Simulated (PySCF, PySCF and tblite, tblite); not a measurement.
# C6H10N2: a path driven as rotation about a bond, and NMR exchange, part 2 of 2

PySCF and tblite. Atoms count from 0. The steps go on from the part before.

## 9. Shieldings, end: B3LYP/pcSseg-1

What the job is given:

```
{"job": {"kind": "nmr", "xc": "B3LYP", "basis": "pcSseg-1", "pop": false}, "charge": 0, "multiplicity": 1}
C      2.498347     0.183995    -0.449669
C      1.689571     0.992125     0.556446
C      0.343315     0.330024     0.843455
N     -0.459887     0.355356    -0.338632
C     -1.580465    -0.227928    -0.393894
C     -2.254670    -1.016080     0.698253
C     -2.308960    -0.143299    -1.616250
N     -2.934787    -0.108734    -2.574952
H      3.433005     0.687743    -0.682166
H      1.927507     0.065251    -1.367103
H      2.728460    -0.803376    -0.053427
H      2.243874     1.091123     1.492011
H      1.506084     1.990405     0.157284
H      0.499039    -0.701598     1.191778
H     -0.174119     0.866375     1.651293
H     -1.617478    -1.851769     0.990943
H     -3.219146    -1.396806     0.373050
H     -2.392703    -0.380210     1.573675
```

What it wrote:

```text
coarse grid: 14840 points
cycle   1  E = -343.9387862026  dE =  9.229e-01  |g| = 6.102e-01  |ddm| = 3.812e+00
cycle   2  E = -343.7189168139  dE =  2.199e-01  |g| = 1.185e+00  |ddm| = 1.633e+00
cycle   3  E = -344.0199763590  dE = -3.011e-01  |g| = 2.234e-01  |ddm| = 1.074e+00
cycle   4  E = -344.0306211789  dE = -1.064e-02  |g| = 6.575e-02  |ddm| = 1.952e-01
cycle   5  E = -344.0312894046  dE = -6.682e-04  |g| = 3.731e-02  |ddm| = 7.445e-02
cycle   6  E = -344.0315945817  dE = -3.052e-04  |g| = 7.694e-03  |ddm| = 3.411e-02
cycle   7  E = -344.0316075901  dE = -1.301e-05  |g| = 1.355e-03  |ddm| = 8.489e-03
cycle   8  E = -344.0316080115  dE = -4.214e-07  |g| = 3.307e-04  |ddm| = 1.575e-03
final grid: 142952 points
cycle   9  E = -344.0961003415  dE = -4.335e-05  |g| = 6.876e-03  |ddm| = 3.040e-02
cycle  10  E = -344.0960939571  dE =  6.384e-06  |g| = 8.528e-03  |ddm| = 1.283e-02
cycle  11  E = -344.0961116514  dE = -1.769e-05  |g| = 1.789e-03  |ddm| = 7.679e-03
cycle  12  E = -344.0961123625  dE = -7.110e-07  |g| = 3.994e-04  |ddm| = 1.675e-03
cycle  13  E = -344.0961123916  dE = -2.914e-08  |g| = 1.427e-04  |ddm| = 3.912e-04
cycle  14  E = -344.0961123944  dE = -2.772e-09  |g| = 9.925e-05  |ddm| = 1.651e-04
cycle  15  E = -344.0961123964  dE = -2.055e-09  |g| = 1.251e-05  |ddm| = 7.704e-05
cycle  16  E = -344.0961123965  dE = -3.126e-11  |g| = 3.470e-06  |ddm| = 1.367e-05
converged SCF energy = -344.0961123965

GIAO shielding tensors (ppm)
atom      isotropic    diamagn.    paramagn.     s11        s22        s33       span
  0 C      166.702     246.567     -79.865    151.857    167.164    181.085     29.227
  1 C      151.674     246.631     -94.957    143.098    149.730    162.194     19.096
  2 C      123.853     250.250    -126.398    115.568    119.757    136.233     20.665
  3 N     -180.875     335.300    -516.174   -606.128   -178.694    242.197    848.325
  4 C       29.942     253.719    -223.777    -94.597     67.686    116.736    211.333
  5 C      159.751     249.239     -89.488    144.219    155.469    179.565     35.346
  6 C       60.861     260.043    -199.182    -61.164    -45.625    289.371    350.535
  7 N      -39.110     342.252    -381.362   -201.448   -169.742    253.860    455.308
  8 H       30.632      27.791       2.842     26.381     27.913     37.603     11.222
  9 H       30.206      31.517      -1.311     25.483     29.683     35.453      9.970
 10 H       31.223      30.498       0.726     27.571     29.086     37.013      9.442
 11 H       30.121      29.779       0.341     25.768     28.757     35.836     10.068
 12 H       29.739      31.017      -1.278     25.921     28.200     35.097      9.176
 13 H       28.831      33.883      -5.053     24.658     30.143     31.691      7.033
 14 H       28.245      32.136      -3.891     23.319     29.024     32.393      9.074
 15 H       29.794      30.300      -0.506     25.984     29.073     34.325      8.341
 16 H       29.526      27.440       2.086     25.946     29.141     33.491      7.545
 17 H       29.914      29.233       0.681     26.175     28.854     34.714      8.539
```

Run time: 34 s. Hardware: 1 thread of Intel Xeon Platinum 8488C, shared host; peak memory 0.85 GiB.

Key values: HOMO -7.62 eV, LUMO -1.96 eV; dipole 4.81 D.

## 10. Kinetics and line shapes

What the job is given:

```
{"job": {"smiles": "CCC/N=C(/C)C#N", "charge": 0, "mult": 1, "motion": "rotation", "what": "imine", "atoms": [4, 3], "drives": [{"terms": [["t", [5, 4, 3, 2], 0.5], ["t", [6, 4, 3, 2], 0.5]], "by": 180, "n": 12}], "study": "path", "level": {"kind": "nmr", "xc": "B3LYP", "basis": "pcSseg-1"}, "fields": [270, 400, 500], "first": 3, "seed": 947, "kind": "path"}, "charge": 0, "multiplicity": 1}
C      1.939523     0.791717    -0.353406
C      1.810308     0.008557     0.946752
C      0.616476    -0.954250     0.915506
N     -0.599813    -0.205123     0.949494
C     -1.419196    -0.194637    -0.011937
C     -2.669880     0.623485     0.062679
C     -1.259436    -0.930744    -1.233988
N     -1.125328    -1.510638    -2.214138
H      2.814604     1.436151    -0.321470
H      1.062100     1.414898    -0.514025
H      2.039903     0.115056    -1.200012
H      2.716541    -0.574788     1.117469
H      1.679394     0.697392     1.782633
H      0.696595    -1.618354     0.041152
H      0.629099    -1.560949     1.826873
H     -2.696493     1.152262     1.010988
H     -3.543735    -0.021725    -0.023308
H     -2.699423     1.338009    -0.759478
```

What it wrote:

```text
stationary points (kcal/mol above the start)
  n  kind          group   xTB      DFT    lowest mode
  0  minimum      C1       0.00     0.00      28.2
  1  saddle       C1      18.65    25.55    -327.3
  2  minimum      C1       1.65     3.56      23.4

GFN2-xTB energies: T/K, barrier G, reaction G (kcal/mol), k forward, k back (1/s)
 150.00    17.28     1.38   2.09e-13   2.11e-11
 200.00    17.27     1.36   5.62e-07   1.71e-05
 250.00    17.26     1.34    0.00422     0.0626
 298.15    17.26     1.32       1.38       12.9
 350.00    17.27     1.31        120        787
 400.00    17.28     1.29      3e+03   1.53e+04
 500.00    17.33     1.27   2.77e+05   9.92e+05

B3LYP/pcSseg-1 + D3(BJ) energies: T/K, barrier G, reaction G (kcal/mol), k forward, k back (1/s)
 150.00    24.18     3.28   1.84e-23   1.11e-18
 200.00    24.17     3.26   1.62e-14   5.94e-11
 250.00    24.16     3.24   3.92e-09   2.69e-06
 298.15    24.16     3.23    1.2e-05    0.00281
 350.00    24.17     3.21    0.00589      0.598
 400.00    24.18     3.20       0.51       28.5
 500.00    24.23     3.17        267   6.51e+03
```

Barriers by level (kcal/mol; entropies in cal/(mol K)). Zero-point and thermal terms come from xTB in every row. ΔG‡ leaves symmetry out; the rate counts one path; effective ΔG‡, where given, is the barrier that would give that rate by Eyring's equation alone:

```csv
level,ΔE‡,with zero-point,ΔH‡,ΔS‡,ΔG‡ (298 K),ΔE of reaction,k at 298 K (1/s),effective ΔG‡
GFN2-xTB,18.65,17.33,17.29,0.1,17.26,1.65,1.4,17.26
B3LYP/pcSseg-1 + D3(BJ),25.55,24.23,24.19,0.1,24.16,3.56,1.2e-05,24.16
```

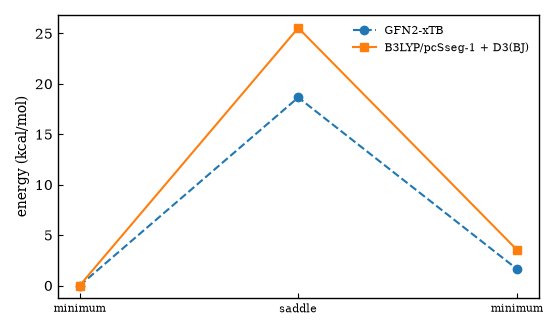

The xTB stationary points, at both levels.

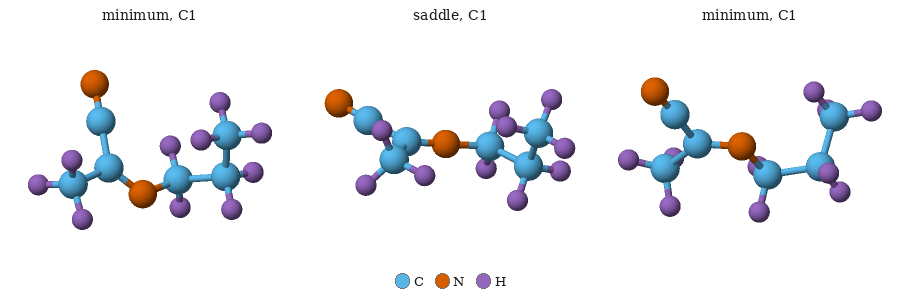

The stationary points in order.

Sites that the driver pairs across this motion, and where their lines would merge (no couplings; faster rotations or exchange between molecules can average them sooner):

```csv
nucleus,sites: shielding (ppm),proton frequency (MHz),spread (Hz),coalescence (K),lines at 298 K
$^{13}$C,C5: 150.8; C5 (end): 159.8,500,1120,not given,–
$^{15}$N,N7: -58.5; N7 (end): -39.1,500,982,not given,–
$^{13}$C,C6: 68.3; C6 (end): 60.9,500,934,not given,–
$^{13}$C,C2: 116.5; C2 (end): 123.9,500,929,not given,–
$^{13}$C,C4: 36.1; C4 (end): 29.9,500,774,not given,–
$^{15}$N,N3: -166.6; N3 (end): -180.9,500,723,not given,–
$^{1}$H,H14: 27.46; H14 (end): 28.25,500,394,not given,–
$^{1}$H,H13: 28.09; H13 (end): 28.83,500,370,not given,–
```

A dash: the driver gave no coalescence for this row (it judged the minor form too scarce).

Rows that set an atom against itself at the end compare its shielding in the two forms.

## 11. What came out

This closing draws on all 2 parts.

```
                               quantity                               value
      barrier (B3LYP/pcSseg-1 + D3(BJ))  ΔE‡ 25.6, ΔG‡(298 K) 24.2 kcal/mol
                     barrier (GFN2-xTB)                   ΔE‡ 18.6 kcal/mol
                          rate at 298 K                         1.2e-05 s⁻¹
                        end of the path         3.6 kcal/mol from the start
stages that failed or stayed incomplete                                   1
```

The saddle has a nearly straight angle, C2–N3–C4 (179°), which it lacks at the start: the motion passes through an in-plane inversion or a T-shaped form rather than a plain rotation or pyramidal inversion. DFT puts the top 25.6 kcal/mol above the start (xTB: 18.6); the rate from the DFT barrier is 1.2e-05 s⁻¹ at 298 K. An error of 1.4 kcal/mol changes that rate tenfold. It was not proven that each saddle links the two ends.
